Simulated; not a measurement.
System: Mo wire along [110], 9 atoms a period.

The structure is that after relaxation.

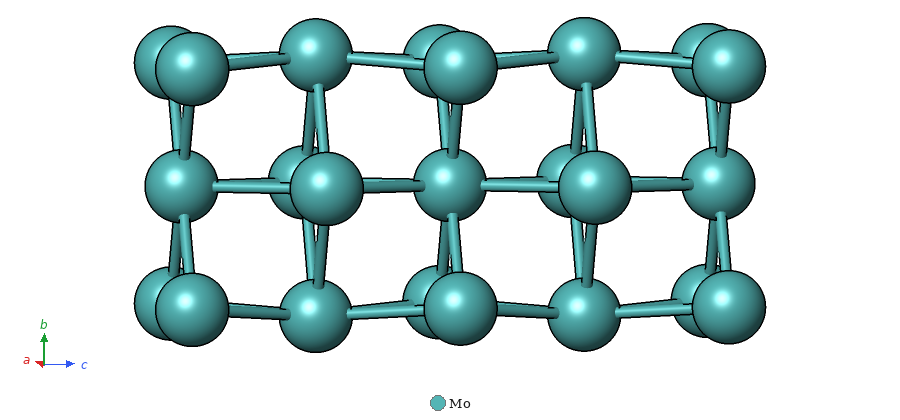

The structure (molybdenum teal). 1×1×2 cells are drawn. Some periodic images of atoms are drawn too.

The cell holds 9 atoms: 9 Mo. Its edges and angles: a = 9.960 Å, b = 11.269 Å, c = 4.499 Å, α = 90.0°, β = 90.0°, γ = 90.0°. Vacuum lies along a and b. The structure's axis is c.

```xyz
9
Lattice="9.9600 0.0000 0.0000 0.0000 11.2690 0.0000 0.0000 0.0000 4.4992" Properties=species:S:1:pos:R:3
Mo    3.5873    7.6380    0.0000
Mo    4.9800    5.6345    0.0000
Mo    6.3727    7.6380    0.0000
Mo    3.5370    5.6345    2.2496
Mo    4.9800    3.4670    2.2496
Mo    4.9800    7.8019    2.2496
Mo    6.4230    5.6345    2.2496
Mo    3.5873    3.6309    0.0000
Mo    6.3727    3.6309    0.0000
```

Level of theory: DFT PBE, plane waves, PAW; relaxation at a fixed period. Settings: stretch 1.1, cutoff 420 eV, 1×1×14 k-mesh, smearing width 0.05 eV. Values taken over the cell's volume include its vacuum.

Predict the electronic bands.

An even count of 126 valence electrons could fill 63 bands, but bands overlap in energy here, so the system is a metal. Of the bands kept, 3 cross the Fermi level on this path.

Electronic bands along the path, in eV, zero at the Fermi level:

```tsv
point	band 60	band 61	band 62	band 63	band 64	band 65	band 66	band 67
Γ	-0.71	-0.38	-0.28	-0.15	-0.09	-0.02	0.33	0.47
Z	-0.51	-0.48	-0.39	-0.19	0.12	0.14	0.22	0.47
```

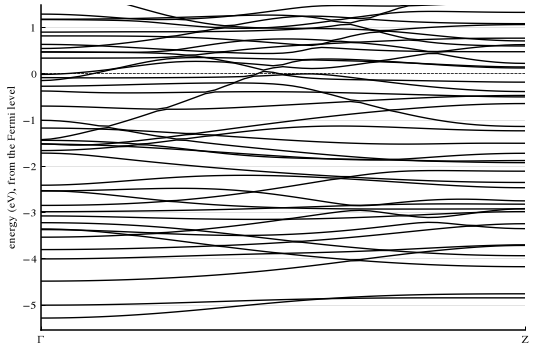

Electronic bands along the path.

Run time: 16 s on 8 threads of Intel Xeon Platinum 8488C (Sapphire Rapids), shared host (relaxation of atoms and bands, PBE, Mo, 9 atoms, k-mesh 1×1×14, cutoff 420 eV).

[Logs are printed without paths, hosts, clocks, repeated set-up lines and the standing remarks that a program may print on its own settings, such as how far it seeks lower states.]

[Hosts, paths, dates, database ids (printed as entryN), source tags and the programs' standing remarks are cut or masked in the printed files.]
